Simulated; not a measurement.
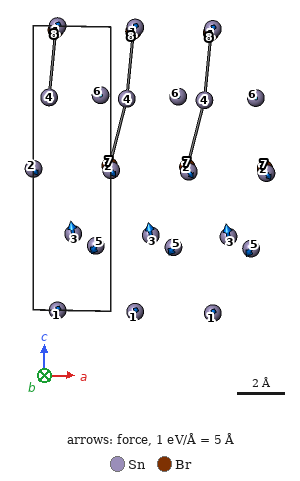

Starting geometry of crystalline Sn3Br (a generated structure, set up in P1) (coarse preliminary run) with the computed forces as blue arrows. Style: ball-and-stick. Shown: the cell of the calculation, repeated 3 × 1 × 1 with one cell outlined, along the b axis.

Theory: DFT PBE, scalar-relativistic, plane waves, PAW.

Input
```yaml
crystal:
  lattice:
    - [3.3437627561, 0.0, 0.0]
    - [-0.0022874846, 5.9385467991, 0.0]
    - [-0.2213638109, -2.6621286278, 12.2371764391]
  atoms:
    - { symbol: Sn, position: [0.3154008478, 0.4221281718, 0.9996703256] }
    - { symbol: Sn, position: [0.0058009387, 0.1989135679, 0.4958165093] }
    - { symbol: Sn, position: [0.5167969226, 0.0719820269, 0.2696857109] }
    - { symbol: Sn, position: [0.2066927256, 0.8127510227, 0.7482410134] }
    - { symbol: Sn, position: [0.8081857919, 0.5476079416, 0.2292831654] }
    - { symbol: Sn, position: [0.8691880872, 0.3167997718, 0.7593517983] }
    - { symbol: Br, position: [0.9859755673, 0.712647043, 0.512117618] }
    - { symbol: Br, position: [0.2919591187, 0.9171704545, 0.9858338591] }
basis:
  ecutwfc: 420
kpoints:
  mp_grid: { grid: [6, 4, 2] }
hamiltonian:
  xc: pbe
scf:
  occupations: { method: gaussian, width: 0.1 }
  lower_state_search: "off"
output:
  forces: true
  stress: true
  eigenvalues: true
relax:
  adjacent_minimum: "off"
  f_tol: 0.04
  max_steps: 70
  cell: { stress_tol: 0.4 }
```

Launched with:
```bash
dft run input.yaml --threads 1 --pin off --max-ram 2560MiB --backend cpu --events-out ev --progress --plain --runs-dir out
```

### Is this structure relaxed? If not, where do the atoms go?

It isn't relaxed: the largest force vector, on Sn3, is 0.12 eV/Å. The final displacements follow the starting forces only in part (cosine between the two patterns 0.34). After 5 accepted moves (7 points after the start) the energy has fallen by 5.4 meV per atom. Largest force component: 0.12 eV/Å at the start, 0.0095 eV/Å at the end. The pressure goes from −0.06 to −0.01 GPa. The line search rejected the trial step at point 5 of the run, counted from 0. The SCF was repeated once at an unchanged geometry on a basis and grid sized afresh for the cell, which shifted the energy by less than 0.05 meV per atom at most. The atom that moves furthest relative to the cell is Sn5 (0.41 Å roughly along −a). Largest moves by element: Sn 0.41 Å, Br 0.27 Å. The drawn cell changes as follows: a 3.344 → 3.345 Å (0.0 %), b 5.939 → 5.956 Å (+0.3 %), c 12.525 → 12.600 Å (+0.6 %), α 102.3° → 102.6°, β 91.0° → 87.0°, γ 90.0° → 90.2°; the volume changes by +0.7 %. Near-neighbour distances that change, for instance: Sn1–Br8 2.968 → 3.023 Å, Sn2–Br7 2.939 → 2.970 Å, Sn1–Br8 (another image) 2.982 → 2.952 Å, Sn4–Br7 2.970 → 2.998 Å. Among the angles between lasting bonds that change: Sn1–Br8–Sn1 172.9° → 170.8°, Br8–Sn1–Br8 172.9° → 170.8°. The space group stays P1 (No. 1). The run took 2.1 min on 1 thread of Intel(R) Xeon(R) 6975P-C (Granite Rapids), with other jobs on the host, peak memory 0.65 GiB.
